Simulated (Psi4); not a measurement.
# MP2/def2-SVPD run of GeH2Cl2 (dichlorogermane)

What is the vertical electron affinity of GeH2Cl2 (dichlorogermane) at MP2/def2-SVPD? The job is set up through a Python script.

The results are computed with Psi4 1.11.

1 further run of the same task is left out (set aside as unsound or not needed).

**1. The system as given**

GeH2Cl2: 5 atoms, total charge 0, spin state singlet. SMILES: `[Cl][GeH2][Cl]`. The coordinates come from a PBE0-D4/def2-TZVP relaxation.

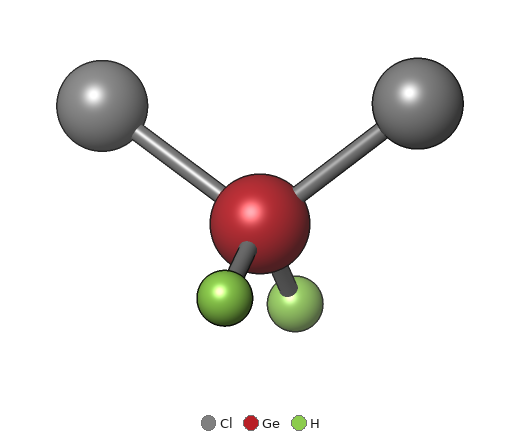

Viewed from a chosen angle; chlorine grey, germanium red, hydrogen green.

**2. A single-point energy at MP2/def2-SVPD**

Contents of calc.py:

```python
import psi4

psi4.set_memory('1600 MB')
psi4.set_num_threads(1)
psi4.core.set_output_file('psi4.out', False)

molecule = psi4.geometry("""
0 1
Cl    -1.771500    -0.157700     0.977200
Ge     0.027400     0.080300    -0.156400
Cl     1.579400    -1.030200     0.811000
H     -0.198900    -0.525000    -1.541400
H      0.413600     1.558900    -0.131900
symmetry c1
no_reorient
no_com
""")

psi4.set_options({
    'basis': 'def2-SVPD',
    'puream': True,
    'e_convergence': 1e-09,
    'd_convergence': 1e-08,
    'scf_type': 'pk',
    'num_frozen_docc': 19,
    'mp2_type': 'conv',
})

result = psi4.energy('mp2')
print(f'mp2 energy: {result:.10f} Eh')
```

Command:

```sh
$ python calc.py
```

psi4.out:

```text
=> Loading Basis Set <=

    Name: DEF2-SVPD
    Role: ORBITAL
    Keyword: BASIS

         ---------------------------------------------------------
                                   SCF
                              RHF Reference
                        1 Threads,   1525 MiB Core
         ---------------------------------------------------------

  ==> Geometry <==

    Molecular point group: c1
    Full point group: C1

    Geometry (in Angstrom), charge = 0, multiplicity = 1:

       Center              X                  Y                   Z               Mass
    ------------   -----------------  -----------------  -----------------  -----------------
         CL          -1.771500000000    -0.157700000000     0.977200000000    34.968852682000
         GE           0.027400000000     0.080300000000    -0.156400000000    73.921177761000
         CL           1.579400000000    -1.030200000000     0.811000000000    34.968852682000
         H           -0.198900000000    -0.525000000000    -1.541400000000     1.007825032230
         H            0.413600000000     1.558900000000    -0.131900000000     1.007825032230

  Running in c1 symmetry.

  Rotational constants: A =      0.18966  B =      0.07894  C =      0.05702 [cm^-1]
  Rotational constants: A =   5685.74825  B =   2366.56940  C =   1709.45503 [MHz]
  Nuclear repulsion =  347.600220461253969

  Charge       = 0
  Multiplicity = 1
  Electrons    = 68
  Nalpha       = 34
  Nbeta        = 34

  ==> Algorithm <==

  SCF Algorithm Type is PK.
  DIIS enabled.
  MOM disabled.
  Fractional occupation disabled.
  Guess Type is SAD.
  Energy threshold   = 1.00e-09
  Density threshold  = 1.00e-08
  Integral threshold = 1.00e-12

  ==> Primary Basis <==

  Basis Set: DEF2-SVPD
    Blend: DEF2-SVPD
    Number of shells: 44
    Number of basis functions: 108
    Number of Cartesian functions: 116
    Spherical Harmonics?: true
    Max angular momentum: 2

  ==> Integral Setup <==

  Using in-core PK algorithm.
   Calculation information:
      Number of atoms:                   5
      Number of AO shells:              44
      Number of primitives:             86
      Number of atomic orbitals:       116
      Number of basis functions:       108

      Integral cutoff                 1.00e-12
      Number of threads:                 1

  Performing in-core PK
  Using 34650882 doubles for integral storage.
  We computed 451677 shell quartets total.
  Whereas there are 490545 unique shell quartets.

  ==> DiskJK: Disk-Based J/K Matrices <==

    J tasked:                  Yes
    K tasked:                  Yes
    wK tasked:                  No
    Memory [MiB]:             1144
    Schwarz Cutoff:          1E-12

  Minimum eigenvalue in the overlap matrix is 8.0688080297E-04.
  Reciprocal condition number of the overlap matrix is 1.2004980569E-04.
    Using symmetric orthogonalization.

  ==> Pre-Iterations <==

  SCF Guess: Superposition of Atomic Densities via on-the-fly atomic UHF (no occupation information).

   -------------------------
    Irrep   Nso     Nmo
   -------------------------
     A        108     108
   -------------------------
    Total     108     108
   -------------------------

  ==> Iterations <==

                        Total Energy        Delta E     RMS |[F,P]|

   @RHF iter SAD: -2991.04285485648552   -2.99104e+03   0.00000e+00
   @RHF iter   1: -2994.08979588466536   -3.04694e+00   1.92937e-02 ADIIS/DIIS
   @RHF iter   2: -2994.62667432831813   -5.36878e-01   1.53271e-02 ADIIS/DIIS
   @RHF iter   3: -2995.07435535029981   -4.47681e-01   7.07495e-04 ADIIS/DIIS
   @RHF iter   4: -2995.07704529845341   -2.68995e-03   1.05116e-04 ADIIS/DIIS
   @RHF iter   5: -2995.07719534042417   -1.50042e-04   2.52922e-05 DIIS
   @RHF iter   6: -2995.07720564566671   -1.03052e-05   9.82317e-06 DIIS
   @RHF iter   7: -2995.07720723596549   -1.59030e-06   1.99332e-06 DIIS
   @RHF iter   8: -2995.07720732028110   -8.43156e-08   3.05318e-07 DIIS
   @RHF iter   9: -2995.07720732205189   -1.77079e-09   5.62197e-08 DIIS
   @RHF iter  10: -2995.07720732209600   -4.41105e-11   1.52516e-08 DIIS
   @RHF iter  11: -2995.07720732210055   -4.54747e-12   3.29005e-09 DIIS
  Energy and wave function converged.

  ==> Post-Iterations <==

    Orbital Energies [Eh]
    ---------------------

    Doubly Occupied:

       1A   -405.284167     2A   -104.809777     3A   -104.809770
       4A    -52.207979     5A    -46.310099     6A    -46.309561
       7A    -46.308567     8A    -10.570669     9A    -10.570664
      10A     -8.045340    11A     -8.045333    12A     -8.042697
      13A     -8.042689    14A     -8.042619    15A     -8.042614
      16A     -7.265722    17A     -5.245931    18A     -5.244062
      19A     -5.241047    20A     -1.722052    21A     -1.720708
      22A     -1.715765    23A     -1.714090    24A     -1.712844
      25A     -1.113920    26A     -1.086846    27A     -0.742472
      28A     -0.558009    29A     -0.545509    30A     -0.541823
      31A     -0.477279    32A     -0.475266    33A     -0.462838
      34A     -0.453288

    Virtual:

      35A      0.067306    36A      0.084243    37A      0.089673
      38A      0.115325    39A      0.127011    40A      0.130562
      41A      0.137106    42A      0.158115    43A      0.161332
      44A      0.174704    45A      0.187798    46A      0.213974
      47A      0.216440    48A      0.250819    49A      0.252364
      50A      0.265560    51A      0.278288    52A      0.282763
      53A      0.288887    54A      0.351263    55A      0.353225
      56A      0.378647    57A      0.385907    58A      0.400171
      59A      0.411306    60A      0.416719    61A      0.417131
      62A      0.424443    63A      0.473890    64A      0.475131
      65A      0.481369    66A      0.495849    67A      0.498737
      68A      0.521121    69A      0.597940    70A      0.701371
      71A      0.734652    72A      0.753820    73A      0.776650
      74A      0.780760    75A      0.827405    76A      0.849224
      77A      0.874646    78A      1.052061    79A      1.062161
      80A      1.157809    81A      1.179133    82A      1.234779
      83A      1.237318    84A      1.238560    85A      1.239022
      86A      1.241868    87A      1.272782    88A      1.286143
      89A      1.289349    90A      1.358881    91A      1.373274
      92A      1.421650    93A      1.423117    94A      1.444399
      95A      1.459412    96A      1.720373    97A      1.782080
      98A      1.896798    99A      1.966672   100A      2.021302
     101A      2.051379   102A      2.218186   103A      2.309187
     104A      2.902766   105A      2.907543   106A      2.925227
     107A      3.011277   108A      3.057371

    Final Occupation by Irrep:
              A
    DOCC [    34 ]
    NA   [    34 ]
    NB   [    34 ]

  @RHF Final Energy: -2995.07720732210055

   => Energetics <=

    Nuclear Repulsion Energy =            347.6002204612539686
    One-Electron Energy =               -4858.3908186982389452
    Two-Electron Energy =                1515.7133909148842577
    Total Energy =                      -2995.0772073221005485

Computation Completed

Properties will be evaluated at   0.000000,   0.000000,   0.000000 [a0]

Properties computed using the SCF density matrix

 Multipole Moments:

 ------------------------------------------------------------------------------------
     Multipole            Electronic (a.u.)      Nuclear  (a.u.)        Total (a.u.)
 ------------------------------------------------------------------------------------

 L = 1.  Multiply by 2.5417464519 to convert [e a0] to [Debye]
 Dipole X            :          4.1943186           -4.1086425            0.0856760
 Dipole Y            :         31.8200856          -31.3520682            0.4680174
 Dipole Z            :        -45.5559920           44.8267603           -0.7292317
 Magnitude           :                                                    0.8707235

 ------------------------------------------------------------------------------------

	total time  =          2 seconds =       0.03 minutes
 MINTS: Wrapper to libmints.

   Calculation information:
      Number of threads:                 1
      Number of atoms:                   5
      Number of AO shells:              44
      Number of SO shells:              44
      Number of primitives:             86
      Number of atomic orbitals:       116
      Number of basis functions:       108

      Number of irreps:                  1
      Integral cutoff                 1.00e-12
      Number of functions per irrep: [ 108 ]

 OEINTS: Overlap, kinetic, potential, dipole, and quadrupole integrals
         stored in file 35.

      Computing two-electron integrals...done
      Computed 15885494 non-zero two-electron integrals.
        Stored in file 33.

  Module OCC Options:
  ----------------------------------------------------------------------------
  ACTIVE                        => (empty)
  BASIS_RELATIVISTIC            => (empty)
  BENCH                         => (empty)
  CACHELEVEL                    => (empty)
  CCL_ENERGY                    => (empty)
  CC_MAXITER                    => (empty)
  CC_TYPE                       => (empty)
  CEPA_OS_SCALE                 => (empty)
  CEPA_SOS_SCALE                => (empty)
  CEPA_SS_SCALE                 => (empty)
  CEPA_TYPE                     => (empty)
  CI_TYPE                       => (empty)
  CUBEPROP_BASIS_FUNCTIONS      => (empty)
  CUBEPROP_FILEPATH             => (empty)
  CUBEPROP_ISOCONTOUR_THRESHOLD => (empty)
  CUBEPROP_ORBITALS             => (empty)
  CUBEPROP_TASKS                => (empty)
  CUBIC_BASIS_TOLERANCE         => (empty)
  CUBIC_BLOCK_MAX_POINTS        => (empty)
  CUBIC_GRID_OVERAGE            => (empty)
  CUBIC_GRID_SPACING            => (empty)
  CUTOFF                        => (empty)
  DDX                           => (empty)
  DEBUG                         => (empty)
  DERTYPE                       => (empty)
  DF_BASIS_CC                   => (empty)
  DIE_IF_NOT_CONVERGED          => (empty)
  DIIS_MAX_VECS                 => (empty)
  DIIS_MIN_VECS                 => (empty)
  DKH_ORDER                     => (empty)
  DOCC                          => (empty)
  DO_DIIS                       => (empty)
  DO_LEVEL_SHIFT                => (empty)
  DO_SCS                        => (empty)
  DO_SOS                        => (empty)
  E3_SCALE                      => (empty)
  EA_POLES                      => (empty)
  EKT_EA                        => (empty)
  EKT_IP                        => (empty)
  EP_EA_POLES                   => (empty)
  EP_IP_POLES                   => (empty)
  EP_MAXITER                    => (empty)
  EXTERNAL_POTENTIAL_SYMMETRY   => (empty)
  E_CONVERGENCE                 => 1e-09           !
  FREEZE_CORE                   => (empty)
  FREEZE_CORE_POLICY            => (empty)
  FROZEN_DOCC                   => (empty)
  FROZEN_UOCC                   => (empty)
  INTEGRAL_PACKAGE              => (empty)
  IP_POLES                      => (empty)
  LEVEL_SHIFT                   => (empty)
  LITERAL_CFOUR                 => (empty)
  LS_THC_BASIS_TOLERANCE        => (empty)
  LS_THC_DF                     => (empty)
  LS_THC_PRUNING_SCHEME         => (empty)
  LS_THC_RADIAL_POINTS          => (empty)
  LS_THC_SPHERICAL_POINTS       => (empty)
  LS_THC_S_EPSILON              => (empty)
  LS_THC_WEIGHTS_TOLERANCE      => (empty)
  MAT_NUM_COLUMN_PRINT          => (empty)
  MAX_MOGRAD_CONVERGENCE        => (empty)
  MAX_RADIAL_MOMENT             => (empty)
  MBIS_D_CONVERGENCE            => (empty)
  MBIS_MAXITER                  => (empty)
  MBIS_PRUNING_SCHEME           => (empty)
  MBIS_RADIAL_POINTS            => (empty)
  MBIS_SPHERICAL_POINTS         => (empty)
  MOGRAD_DAMPING                => (empty)
  MOLDEN_WITH_VIRTUAL           => (empty)
  MO_MAXITER                    => (empty)
  MO_READ                       => (empty)
  MO_STEP_MAX                   => (empty)
  MO_WRITE                      => (empty)
  MP2_OS_SCALE                  => (empty)
  MP2_SOS_SCALE                 => (empty)
  MP2_SOS_SCALE2                => (empty)
  MP2_SS_SCALE                  => (empty)
  MP2_TYPE                      => CONV            !
  MP_TYPE                       => (empty)
  NAT_ORBS                      => (empty)
  NUM_FROZEN_DOCC               => 19              !
  NUM_FROZEN_UOCC               => (empty)
  NUM_GPUS                      => (empty)
  OCC_ORBS_PRINT                => (empty)
  OEPROP                        => (empty)
  OPT_METHOD                    => (empty)
  ORBITAL_OPTIMIZER_PACKAGE     => (empty)
  ORB_OPT                       => FALSE           !
  ORB_RESP_SOLVER               => (empty)
  ORTH_TYPE                     => (empty)
  OS_SCALE                      => (empty)
  PARENT_SYMMETRY               => (empty)
  PCG_BETA_TYPE                 => (empty)
  PCG_CONVERGENCE               => (empty)
  PCG_MAXITER                   => (empty)
  PCM                           => (empty)
  PE                            => (empty)
  PRINT                         => (empty)
  PRINT_NOONS                   => (empty)
  PROPERTIES                    => (empty)
  PROPERTIES_ORIGIN             => (empty)
  PUREAM                        => TRUE            !
  QC_MODULE                     => (empty)
  RAS1                          => (empty)
  RAS2                          => (empty)
  RAS3                          => (empty)
  RAS4                          => (empty)
  RELATIVISTIC                  => (empty)
  RELAXED                       => (empty)
  REMP_A                        => (empty)
  RESTRICTED_DOCC               => (empty)
  RESTRICTED_UOCC               => (empty)
  RMS_MOGRAD_CONVERGENCE        => (empty)
  R_CONVERGENCE                 => (empty)
  SCF_TYPE                      => PK              !
  SCREENING                     => (empty)
  SCS_TYPE                      => (empty)
  SOCC                          => (empty)
  SOS_TYPE                      => (empty)
  SPIN_SCALE_TYPE               => NONE            !
  SS_SCALE                      => (empty)
  SYMMETRIZE                    => (empty)
  TPDM_ABCD_TYPE                => (empty)
  WFN                           => (empty)
  WFN_TYPE                      => OMP2            !
  WRITER_FILE_LABEL             => (empty)
  ZORA_BASIS_TOLERANCE          => (empty)
  ZORA_NR_DEBUG                 => (empty)
  ZORA_PRUNING_SCHEME           => (empty)
  ZORA_RADIAL_POINTS            => (empty)
  ZORA_SPHERICAL_POINTS         => (empty)

 ==============================================================================
 ==============================================================================
 ==============================================================================

                             MP2

 ==============================================================================
 ==============================================================================
 ==============================================================================

	MO spaces per irreps...

	IRREP   FC    OCC   VIR  FV
	==============================
	   A    19    15    74    0
	==============================

	Memory is   1600 MB
	Cost of iabc is    104 MB
	Cost of abcd is    224 MB
	Switching to the incore algorithm for iabc..
	Switching to the incore algorithm for abcd..

	Computing MP2 energy using SCF MOs (Canonical MP2)...
	==============================================================================
	Nuclear Repulsion Energy (a.u.)    :   347.60022046125397
	SCF Energy (a.u.)                  : -2995.07720732210055
	REF Energy (a.u.)                  : -2995.07720732210055
	Alpha-Alpha Contribution (a.u.)    :    -0.07376858482156
	Alpha-Beta Contribution (a.u.)     :    -0.37514234777613
	Beta-Beta Contribution (a.u.)      :    -0.07376858482156
	Scaled_SS Correlation Energy (a.u.):    -0.04917905654770
	Scaled_OS Correlation Energy (a.u.):    -0.45017081733135
	SCS-MP2 Total Energy (a.u.)        : -2995.57655719597915
	SOS-MP2 Total Energy (a.u.)        : -2995.52737813943168
	SCSN-MP2 Total Energy (a.u.)       : -2995.33687274067233
	SCS-MP2-VDW Total Energy (a.u.)    : -2995.63115811207581
	SOS-PI-MP2 Total Energy (a.u.)     : -2995.60240660898717
	MP2 Correlation Energy (a.u.)      :    -0.52267951741924
	MP2 Total Energy (a.u.)            : -2995.59988683951997
	==============================================================================

	total time  =          1 seconds =       0.02 minutes
```

The script printed:

```text
mp2 energy: -2995.5998868395 Eh
```

It took 5.7 s on 1 thread of Intel Xeon 6975P-C (Granite Rapids), shared host; peak memory 0.75 GiB.

(Part 1 of 2 ends here.)
